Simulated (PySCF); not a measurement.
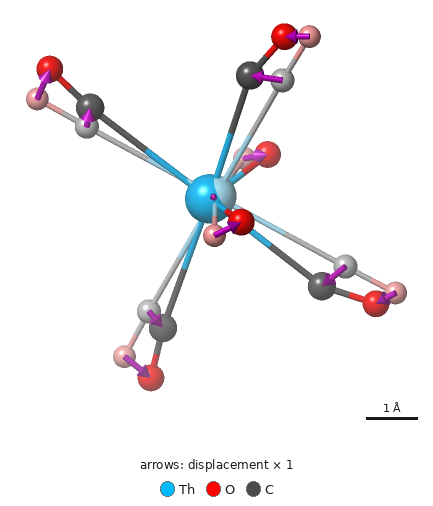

A relaxation of ThC4O6. The starting structure is drawn faded, the final one solid; purple arrows show the displacements, at their true length. The two geometries are superimposed by the best rigid fit.

The picture is a ball-and-stick view, seen at a tilt.

The start is a saddle point found before, displaced along its imaginary mode.

Theory: PySCF, RKS PBE0, Th Stuttgart RSC 1997 with ECP60, O def2-SVP, C def2-SVP; non-relativistic Hamiltonian with scalar-relativistic core potentials; density fitting.

Input
```
mol = gto.M(atom='''
Th     0.01308    -0.02518    -0.00000
O     -0.11520     0.22188     1.91665
O     -0.11520     0.22188    -1.91665
C      2.92546    -0.02731     0.00000
O      4.05056     0.00257     0.00000
C      0.01418     2.90718     0.00000
O     -0.00133     4.03195     0.00000
C     -2.91297    -0.02731    -0.00000
O     -4.03784     0.00257    -0.00000
C      0.01418    -2.93125    -0.00000
O     -0.00133    -4.05645    -0.00000''',
    basis={'Th': 'Stuttgart RSC 1997', 'O': 'def2-SVP', 'C': 'def2-SVP'},
    ecp={'Th': 'Stuttgart RSC 1997'},
    charge=0, spin=0)
mf = dft.RKS(mol, xc='PBE0')
mf.grids.atom_grid = (50, 194)  # f atoms: at least (60, 302), unpruned
mf = mf.density_fit()  # Th AutoAux, O def2-universal-JKFIT, C def2-universal-JKFIT
mf.conv_tol = 1e-08; mf.max_cycle = 55
mf.kernel(dm0)
# quasi-Newton relaxation in Cartesian coordinates to a largest gradient under 0.00045 Eh/bohr, steps kept in the point group
```

Run as
```bash
OMP_NUM_THREADS=4 python run.py
```

### Describe the change and its energy.

O11 moves most after the best rigid fit: 0.71 Å. By element the largest moves are O 0.71 Å, C 0.66 Å, Th 0.13 Å. Near-neighbour distances that change, for instance: Th1–C10 2.906 → 3.005 Å, Th1–C6 2.932 → 2.844 Å, Th1–C8 2.926 → 2.845 Å, Th1–O2 1.937 → 1.926 Å. Bond angles that change, for instance: O2–Th1–O3 163.5° → 121.4°, C6–Th1–C8 90.1° → 111.1°, Th1–C6–O7 179.2° → 158.1°. After 42 geometry steps the energy has fallen by 0.222 eV. The largest force component goes from 0.61 to 0.014 eV/Å.

Cost: the PySCF run behind this (11 atoms in its input) took 21 min (wall time) on 4 threads of Arm Neoverse N1. The host was shared with other jobs, which can slow a run.
